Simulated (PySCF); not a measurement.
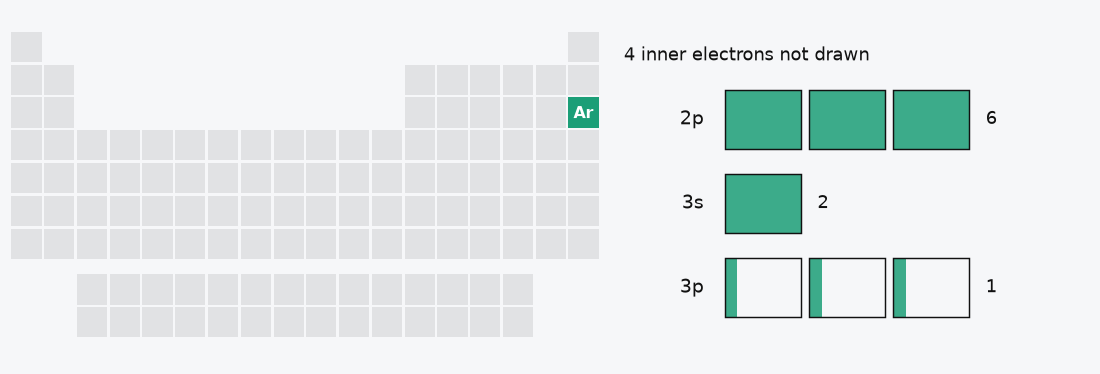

Fig. 1: Left, the place of argon in the periodic table; right, the outer shells of the nominal configuration: a box for each of the 2l + 1 orbitals, shaded by the share of the shell that is filled, with the electron count at the right.

## Atomic calculation for Ar⁵⁺

System: Ar⁵⁺, configuration 1s2 2s2 2p6 3s2 3p1, multiplicity 2.
Method: unrestricted LDA, even-tempered 20s13p5d5f, spin-free X2C-1e, Gaussian nucleus (PySCF).

**Input file**
```python
from pyscf import gto, scf, dft, mp, cc
mol = gto.M(atom="Ar 0 0 0", charge=5, spin=1, symmetry="D2h",
            basis=gto.etbs([(0, 20, 0.09, 2.5), (1, 13, 0.12, 2.5), (2, 5, 1.2, 2.7), (3, 5, 1.8, 2.7)]),
            nucmod="G")
mf = dft.UKS(mol, xc="LDA,VWN").sfx2c1e()
mf.irrep_nelec = {'Ag': (3, 3), 'B1u': (1, 1), 'B2u': (2, 1), 'B3u': (1, 1)}
mf.kernel()
```

The script is an equivalent of what the driver set up; the driver started from orbitals of its own, so the log can be shorter than this script's would be, and it computed the properties (radii, ⟨L²⟩, response) afterwards. It held the occupations shell by shell, which the script's counts by irreducible representation don't always enforce.

**Log (extracts)**
```
damping factor = 0
level_shift factor = 0
DIIS = <class 'pyscf.scf.diis.CDIIS'>
diis_start_cycle = 1
diis_space = 10
diis_damp = 0
SCF conv_tol = 1e-09
SCF conv_tol_grad = None
number electrons alpha = 7  beta = 6
XC functionals = LDA,VWN
    P. A. M. Dirac.,  Math. Proc. Cambridge Philos. Soc. 26, 376 (1930)
    F. Bloch.,  Z. Phys. 57, 545 (1929)
    S. H. Vosko, L. Wilk, and M. Nusair.,  Can. J. Phys. 58, 1200 (1980)
cycle= 1 E= -519.714763380939  delta_E= -0.0165  |g|= 0.049  |ddm|= 0.095
cycle= 2 E= -519.714844661435  delta_E= -8.13e-05  |g|= 0.0154  |ddm|= 0.00857
cycle= 3 E= -519.714854644717  delta_E= -9.98e-06  |g|= 0.000799  |ddm|= 0.00244
cycle= 4 E= -519.714854684974  delta_E= -4.03e-08  |g|= 3.01e-05  |ddm|= 0.000209
cycle= 5 E= -519.714854685146  delta_E= -1.71e-10  |g|= 2.1e-06  |ddm|= 1.61e-05
converged SCF energy = -519.714854685146  <S^2> = 0.75100895  2S+1 = 2.0010087
```

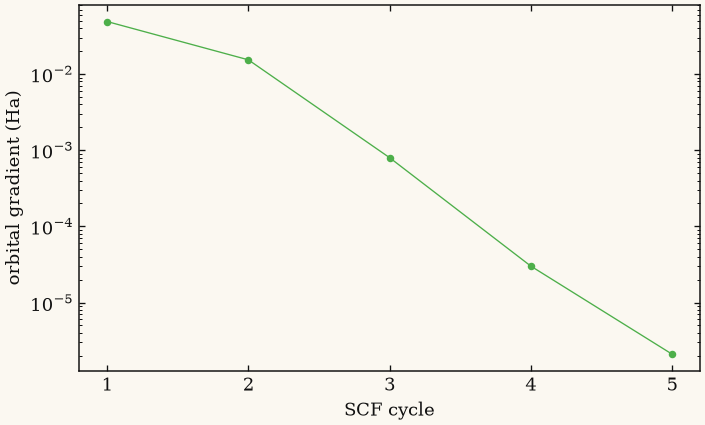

Fig. 2: Convergence: orbital gradient against the SCF cycle. The residual falls at every step. It goes from 0.049 to 2.1×10⁻⁶ in 5 steps.

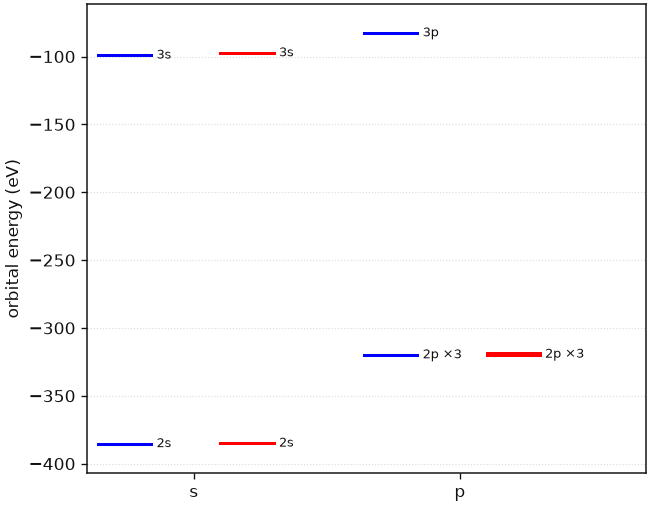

Fig. 3: Orbital energies of the mean field, from the top down to −385.5 eV, by angular momentum, α spin at the left of each column and β at the right; ×n counts the orbitals under one label. Empty levels that the record names by l alone aren't drawn. The highest filled orbital is 3p α at −82.8 eV, the lowest empty one p α at −82.8 eV.

**Results in brief**

| quantity | value |
| --- | --- |
| outcome | converged |
| total energy | −519.714855 hartree |
| ⟨S²⟩ | 0.751 |
| ⟨L²⟩ | 2.01 |
| SCF iterations | 5 |
| hardware | 1 CPU thread, shared host |
| CPU time | 0.68 s (integrals apart) |
